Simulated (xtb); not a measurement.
Run report: C$_{2}$H$_{7}$BSi, frequency calculation (part 1 of 2)

The run: frequency calculation of C$_{2}$H$_{7}$BSi, SMILES B[SiH2]C=C. Method and program: GFN2-xTB (xtb 6.7.1).

The geometry was optimised with GFN2-xTB.

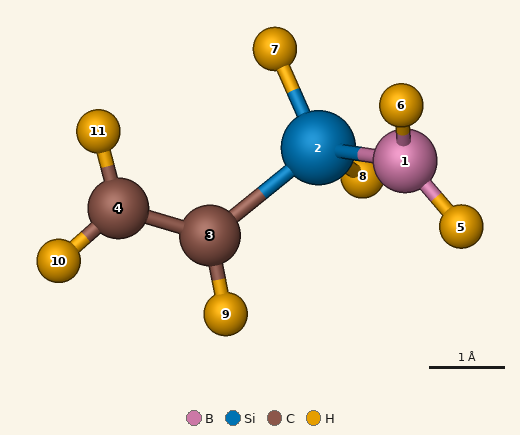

Figure 1. The structure (ball-and-stick view, seen at a tilt; atoms are numbered from 1 in the order of the input). Bond lengths as drawn: B–H 1.17 Å, B–Si 1.96 Å, C–C 1.32 Å, C–H 1.08 Å, C–Si 1.90 Å and H–Si 1.47 to 1.48 Å.

### Input file (geom.xyz)
```
11
start
B     -1.18564     1.66267     0.59347
Si    -0.49724    -0.14500     0.88568
C      0.22383    -0.75551    -0.75917
C      1.51273    -0.88396    -1.02487
H     -2.22654     1.84668     0.09059
H     -0.56483     2.61456     0.87256
H      0.57630    -0.29598     1.88566
H     -1.50025    -1.16184     1.26503
H     -0.48776    -0.99815    -1.54080
H      1.88335    -1.22699    -1.98032
H      2.26606    -0.65648    -0.28783
```

### File input.inp
```
$hess
   sccacc=0.05
$end
```

Run as:
```bash
xtb geom.xyz --gfn 2 --uhf 0 -I input.inp --hess > xtb.out
```

### The program's output
```
* xtb version 6.7.1
   ID    Z sym.   atoms
    1    5 B      1
    2   14 Si     2
    3    6 C      3, 4
    4    1 H      5-11

           -------------------------------------------------
          |                Calculation Setup                |
           -------------------------------------------------

          program call               : xtb geom.xyz --gfn 2 --uhf 0 -I input.inp --hess
          coordinate file            : geom.xyz
          omp threads                :                     1

           -------------------------------------------------
          |                 G F N 2 - x T B                 |
           -------------------------------------------------

      * Hamiltonian:
        H0-scaling (s, p, d)           1.850000    2.230000    2.230000
        zeta-weighting                 0.500000
      * Dispersion:
        s8                             2.700000
        a1                             0.520000
        a2                             5.000000
        s9                             5.000000
      * Repulsion:
        kExp                           1.500000    1.000000
        rExp                           1.000000
      * Coulomb:
        alpha                          2.000000
        third order                    shell-resolved
        anisotropic                    true
        a3                             3.000000
        a5                             4.000000
        cn-shift                       1.200000
        cn-exp                         4.000000
        max-rad                        5.000000

          ...................................................
          :                      SETUP                      :
          :.................................................:
          :  # basis functions                  29          :
          :  # atomic orbitals                  28          :
          :  # shells                           16          :
          :  # electrons                        22          :
          :  max. iterations                   250          :
          :  Hamiltonian                  GFN2-xTB          :
          :  restarted?                      false          :
          :  GBSA solvation                  false          :
          :  PC potential                    false          :
          :  electronic temp.          300.0000000     K    :
          :  accuracy                    1.0000000          :
          :  -> integral cutoff          0.2500000E+02      :
          :  -> integral neglect         0.1000000E-07      :
          :  -> SCF convergence          0.1000000E-05 Eh   :
          :  -> wf. convergence          0.1000000E-03 e    :
          :  Broyden damping             0.4000000          :
          :  net charge                          0          :
          :  unpaired electrons                  0          :
          ...................................................

 iter      E             dE          RMSdq      gap      omega  full diag
   1    -10.7286430 -0.107286E+02  0.919E+00    3.19       0.0  T
   2    -10.8816689 -0.153026E+00  0.616E+00    1.52       1.0  T
   3    -10.8850487 -0.337984E-02  0.326E+00    2.59       1.0  T
   4    -10.8871084 -0.205972E-02  0.177E+00    2.11       1.0  T
   5    -10.8987475 -0.116391E-01  0.581E-01    2.35       1.0  T
   6    -10.8995572 -0.809694E-03  0.296E-01    2.38       1.0  T
   7    -10.8998724 -0.315240E-03  0.216E-01    2.35       1.0  T
   8    -10.8999571 -0.846750E-04  0.944E-02    2.36       1.0  T
   9    -10.8999666 -0.945024E-05  0.326E-02    2.38       1.0  T
  10    -10.8999701 -0.352480E-05  0.116E-02    2.38       2.6  T
  11    -10.8999704 -0.353540E-06  0.293E-03    2.38      10.3  T
  12    -10.8999705 -0.486091E-07  0.537E-04    2.38      56.1  T
  13    -10.8999705  0.673950E-10  0.395E-04    2.38      76.3  T

   *** convergence criteria satisfied after 13 iterations ***

         #    Occupation            Energy/Eh            Energy/eV
      -------------------------------------------------------------
         1        2.0000           -0.7076968             -19.2574
       ...           ...                  ...                  ...
         5        2.0000           -0.4859183             -13.2225
         6        2.0000           -0.4496871             -12.2366
         7        2.0000           -0.4435564             -12.0698
         8        2.0000           -0.4142461             -11.2722
         9        2.0000           -0.4083575             -11.1120
        10        2.0000           -0.3918427             -10.6626
        11        2.0000           -0.3729011             -10.1472 (HOMO)
        12                         -0.2855346              -7.7698 (LUMO)
        13                         -0.2137521              -5.8165
        14                         -0.1595997              -4.3429
        15                         -0.1507143              -4.1011
        16                         -0.1224689              -3.3325
       ...                                ...                  ...
        28                          0.7195751              19.5806
      -------------------------------------------------------------
                  HL-Gap            0.0873665 Eh            2.3774 eV
             Fermi-level           -0.3292178 Eh           -8.9585 eV

 SCC (total)                   0 d,  0 h,  0 min,  0.006 sec
 SCC setup                      ...        0 min,  0.000 sec (  1.438%)
 Dispersion                     ...        0 min,  0.000 sec (  0.953%)
 classical contributions        ...        0 min,  0.000 sec (  0.292%)
 integral evaluation            ...        0 min,  0.001 sec ( 14.437%)
 iterations                     ...        0 min,  0.003 sec ( 53.502%)
 molecular gradient             ...        0 min,  0.002 sec ( 27.823%)
 printout                       ...        0 min,  0.000 sec (  1.407%)

         :::::::::::::::::::::::::::::::::::::::::::::::::::::
         ::                     SUMMARY                     ::
         :::::::::::::::::::::::::::::::::::::::::::::::::::::
         :: total energy             -10.733294336398 Eh    ::
         :: gradient norm              0.000068209864 Eh/a0 ::
         :: HOMO-LUMO gap              2.377364194699 eV    ::
         ::.................................................::
         :: SCC energy               -10.899962699365 Eh    ::
         :: -> isotropic ES            0.025694211438 Eh    ::
         :: -> anisotropic ES          0.005005153559 Eh    ::
         :: -> anisotropic XC          0.006176990234 Eh    ::
         :: -> dispersion             -0.005889802295 Eh    ::
         :: repulsion energy           0.166668362966 Eh    ::
         :: add. restraining           0.000000000000 Eh    ::
         :: total charge              -0.000000000000 e     ::
         :::::::::::::::::::::::::::::::::::::::::::::::::::::

           -------------------------------------------------
          |                Numerical Hessian                |
           -------------------------------------------------
step length          :   0.00500
SCC accuracy         :   0.05000
Hessian scale factor :   1.00000
frozen atoms in %    :   0.00000    0
RMS gradient         :   0.00007
estimated CPU  time      0.01 min

writing file <hessian>.

 projected vibrational frequencies (cm⁻¹)
eigval :       -0.00    -0.00     0.00     0.00     0.00     0.00
eigval :       45.26    79.34   135.68   287.95   425.85   457.50
eigval :      578.48   660.15   675.81   689.85   704.50   756.04
eigval :      837.30   912.12  1002.04  1028.58  1191.99  1268.40
eigval :     1420.20  1666.42  2142.29  2172.42  2642.10  2671.24
eigval :     3015.79  3059.84  3097.56
           -------------------------------------------------
          |                Property Printout                |
           -------------------------------------------------

    * Orbital Energies and Occupations

         #    Occupation            Energy/Eh            Energy/eV
      -------------------------------------------------------------
         1        2.0000           -0.7076963             -19.2574
         2        2.0000           -0.5943812             -16.1739
         3        2.0000           -0.5311819             -14.4542
         4        2.0000           -0.4976654             -13.5422
         5        2.0000           -0.4859184             -13.2225
         6        2.0000           -0.4496873             -12.2366
         7        2.0000           -0.4435536             -12.0697
         8        2.0000           -0.4142463             -11.2722
         9        2.0000           -0.4083577             -11.1120
        10        2.0000           -0.3918429             -10.6626
        11        2.0000           -0.3728989             -10.1471 (HOMO)
        12                         -0.2855297              -7.7697 (LUMO)
        13                         -0.2137523              -5.8165
        14                         -0.1595994              -4.3429
        15                         -0.1507138              -4.1011
        16                         -0.1224680              -3.3325
        17                         -0.0519120              -1.4126
        18                          0.0076657               0.2086
        19                          0.1538076               4.1853
        20                          0.1820550               4.9540
        21                          0.2790122               7.5923
        22                          0.3532206               9.6116
       ...                                ...                  ...
        28                          0.7195752              19.5806
      -------------------------------------------------------------
                  HL-Gap            0.0873692 Eh            2.3774 eV
             Fermi-level           -0.3292143 Eh           -8.9584 eV

     #   Z          covCN         q      C6AA      α(0)
     1   5 B        2.817     0.176    18.610     7.207
     2  14 Si       3.657     0.385   100.341    19.201
     3   6 C        2.781    -0.137    31.496     9.192
     4   6 C        2.846    -0.081    30.012     8.978
     5   1 H        0.939    -0.094     5.335     3.611
     6   1 H        0.939    -0.094     5.350     3.616
     7   1 H        0.915    -0.115     6.108     3.866
     8   1 H        0.914    -0.113     6.062     3.851
     9   1 H        0.925     0.018     2.762     2.599
    10   1 H        0.926     0.028     2.614     2.528
    11   1 H        0.926     0.027     2.636     2.539

 Mol. C6AA /au·bohr⁶  :       1578.087787
 Mol. C8AA /au·bohr⁸  :      48767.703934
 Mol. α(0) /au        :         67.189737

Wiberg/Mayer (AO) data.
largest (>0.10) Wiberg bond orders for each atom
```

Run time: the xtb run behind this (11 atoms in its input) needed 0.38 s on one thread of Intel Xeon at 2.7 GHz. The host was shared with other jobs.
